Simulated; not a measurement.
# Geometry relaxation, with input and output: GeSiH (part 1 of 4)

System: GeSiH (slab, 3 atoms in the cell).
Method: DFT PBE+D3(BJ), scalar-relativistic, plane waves, PAW, PAW set soft_1, spin-polarised.

The input holds or restrains some coordinates. Forces given for the steps count only the free coordinates.

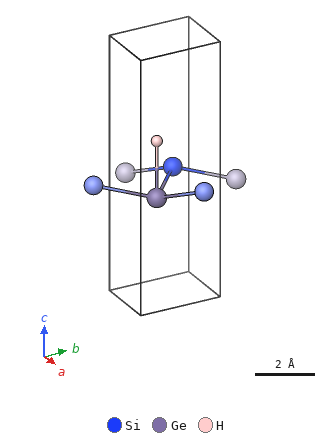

*The structure as given in the input (ball-and-stick view of the cell of the calculation, with the vacuum cut short, seen slightly off an axis; neighbours outside the cell are drawn fainter). An atom can appear more than once, as a periodic image.*

Near neighbours in the periodic cell (some may lie outside the picture): Si has 3 Ge at 2.34 Å; Ge has 1 H at 2.01 Å and 3 Si at 2.34 Å; H has 1 Ge at 2.01 Å.

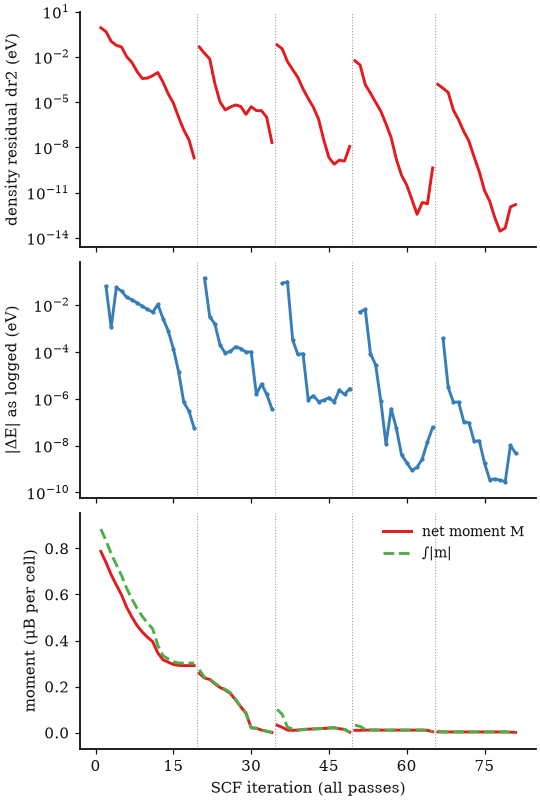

*Convergence of the self-consistent field: density residual dr2, size of the energy change and magnetic moment against the SCF iteration. The dotted lines part the SCF passes of the relaxation: geometry steps, rejected trials and re-solves on a re-selected basis.*

The 5 passes take 15 to 19 iterations each, 81 in all. The net moment goes from 0.8 to 0.0 μB per cell, and ∫|m| falls to zero.

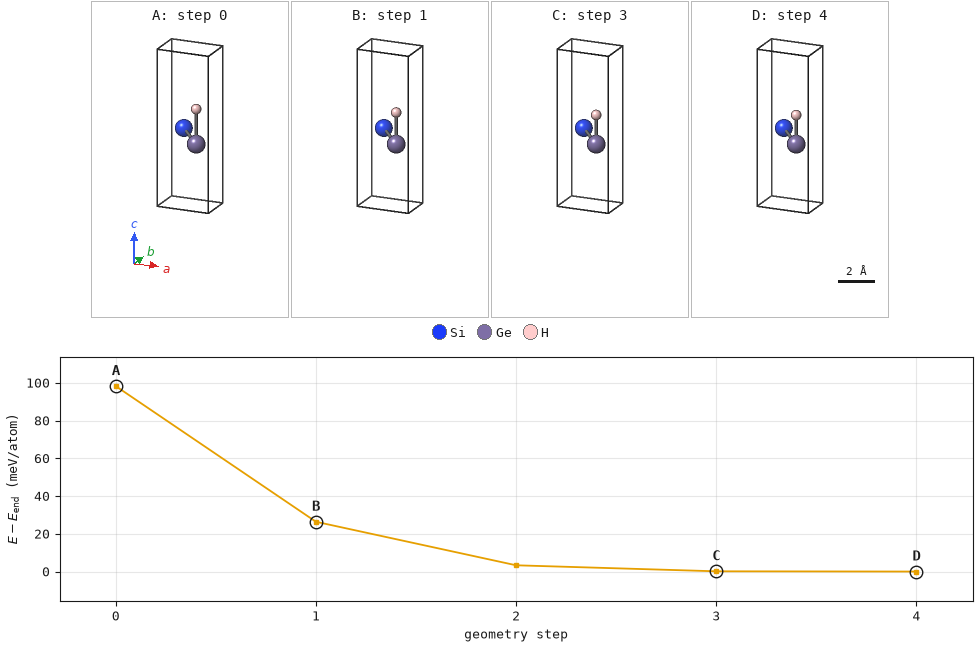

*Frames of the restrained relaxation (ball-and-stick view of the cell of the calculation, with the vacuum cut short, seen slightly off an axis) above the curves, on which the letters mark them (the first geometry is step 0 here and step 1 in the log).*

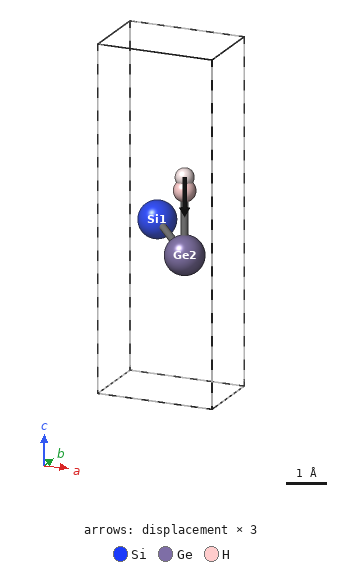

*Start (faint) and end (solid) with the displacements as black arrows, magnified 3 times (ball-and-stick view of the cell of the calculation, with the vacuum cut short, seen slightly off an axis).*

The largest move is that of H3, 0.34 Å. Ge and Si stay in place. The cell stays as it was. Among the contacts that change: Ge2–H3 2.010 → 1.665 Å. The energy falls by 98.2 meV per atom in 4 geometry steps. The largest force component goes from 1.4 to 0.00064 eV/Å. (Atoms are counted from 1 in the order of the input.)

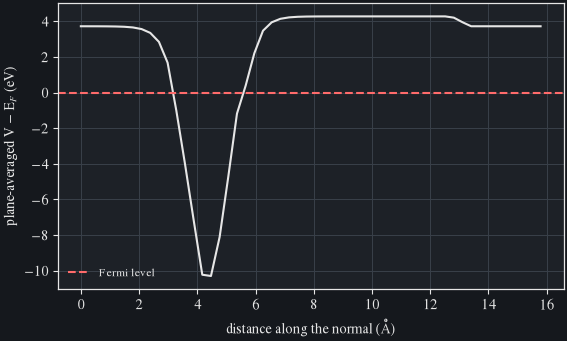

*Plane average of the electrostatic potential energy of an electron across the cell, from the Fermi level.*

The vacuum level lies 4.28 eV above the Fermi level on the upper side and 3.72 eV on the lower.

The input that produced these results follows, with the program's output.

## Input file
```yaml
crystal:
  lattice:
    - [3.9206508983, 0.0, 0.0]
    - [-1.9603254491, 3.3953832773, 0.0]
    - [0.0, 0.0, 16.0880098198]
  atoms:
    - { symbol: Si, position: [0.3333333333, 0.6666666667, 0.2851819381] }
    - { symbol: Ge, position: [0.6666666667, 0.3333333333, 0.2486323694] }
    - { symbol: H, position: [0.6666666667, 1.3333333333, 0.3735871815], spin: 1.0 }
basis:
  ecutwfc: 420
kpoints:
  mp_grid: { grid: [9, 9, 1] }
hamiltonian:
  xc: pbe
  pseudopotentials: { kind: paw, paw: { folder: soft_1 } }
  dispersion: d3bj
scf:
  occupations: { method: gaussian, width: 0.1 }
output:
  forces: true
  eigenvalues: true
  populations: true
magnetization:
  spin_polarized: true
relax:
  adjacent_minimum: "off"
  f_tol: 0.025
  max_steps: 16
  constraints: [{ sites: [0, 1] }, { sites: [2], fix: xy }]
efield:
  axis: 3
  dipole_correction: true
  ramp_width: 0.04
```

Launch command:
```bash
dft run input.yaml --threads 1 --pin off --max-ram 3072MiB --backend cpu --events-out ev --progress --plain --runs-dir out
```

## Log
```
Engine: dft, x86_64-unknown-linux-gnu
Pseudopotentials: kind: paw
Pseudopotential: Si, paw, valence charge 4, recommended cutoff 420 eV (normal), [file]
Pseudopotential: Ge, paw, valence charge 14, recommended cutoff 420 eV (normal), [file]
Pseudopotential: H, paw, valence charge 1, recommended cutoff 420 eV (normal), [file]
Functional definition: PBE
  parameter kappa = 0.804
  parameter beta = 0.06672455060314922
  exchange = pbe_x(kappa = kappa, mu = beta*pi^2/3)
  correlation = pbe_c(beta = beta)
Crystal: 3 atoms, lattice volume = 214.165 Å³
Basis set: ecut = 420 eV, 4229 PW (Γ), exchange–correlation on 54×54×216 points (8 copies of the dense FFT grid, shifted against one another)
Bands: 14, of which v1, the nominal top of the filled ones, is band 10 counted from 1 (9 counted from 0)
Symmetry: 6 space group operations
k-points: 12 of 81 (time reversal used)
Non-local potential: Si, projectors of the file, l = 0: 2, l = 1: 2, l = 2: 1
Non-local potential: Ge, projectors of the file, l = 0: 2, l = 1: 2, l = 2: 3, l = 3: 1
Non-local potential: H, projectors of the file, l = 0: 2, l = 1: 1
PAW form: soft (Blöchl's): semilocal exchange-correlation on the pseudo side does not see the compensation charge
PAW one-centre angular grid: Si, 110 points (default); XC on 64 Gauss nodes
PAW one-centre angular grid: Ge, 590 points (default); XC on 64 Gauss nodes
PAW one-centre angular grid: H, 110 points (default); XC on 64 Gauss nodes
Initial density: superposition of atomic densities (neutral atoms: chi_scale 0, normalization atom)
Starting moments: Σ|m| = 1 μB on 1 of 3 sites
Initial wavefunctions: pseudopotential atomic-orbital guess
Functional: x = pbe(κ = 0.804, μ = 0.2195149727645171), c = pbe(β = 0.06672455060314922)
```

Run time: the PBE+D3(BJ) relaxation behind this (3 atoms in its input) needed 44 s of wall time on one thread of Intel Xeon 6975P-C (Granite Rapids), with a peak memory of 0.45 GiB. The host was shared, and the program was a development build.
